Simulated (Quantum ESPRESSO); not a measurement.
# Electron bands of BaClF

A single layer of BaClF with a hexagonal cell, 2.5 Å from its lowest to its highest nuclei, a = 4.418 Å in the plane. These bands were calculated in Quantum ESPRESSO with the PBE functional (a plane-wave cutoff of 980 eV). Dots are the computed points. Zero is the top of the valence band.

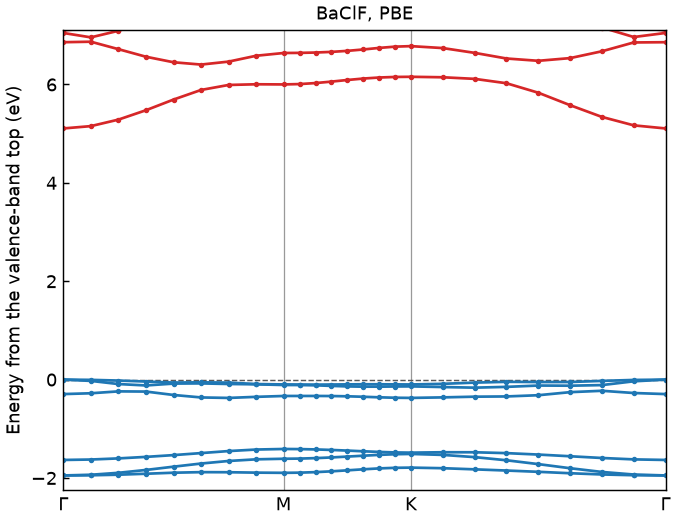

Both band edges lie at Γ on this path. The smallest gap on the path, 5.11 eV, is a vertical one to within 0.01 eV. The top valence bands (3 of them) reach down to −0.4 eV. A gap of 1.0 eV parts them from the next set. Gaps from PBE tend to fall short of measured ones, often by a third or more. Spin–orbit coupling isn't included.

| point | highest filled (eV) | lowest empty (eV) | difference (eV) |
| --- | --- | --- | --- |
| Γ | 0.00 | 5.11 | 5.11 |
| M | −0.10 | 6.00 | 6.10 |
| K | −0.10 | 6.16 | 6.26 |

Wall times in the study that this comes from, which may hold more runs than are used here (Quantum ESPRESSO's pw.x, PBE, BaClF, 3 atoms, cutoff 72 Ry), all on 4 MPI ranks of Arm Neoverse V1, shared host:

| run | k-mesh | wall time |
| --- | --- | --- |
| SCF | 9×9×1 | 29 s |
| bands at fixed density | – | 22 s |

Each time is that of one step. Some steps read the files of earlier runs, which need not all be listed here.

[This study's Quantum ESPRESSO runs used version 7.5.]
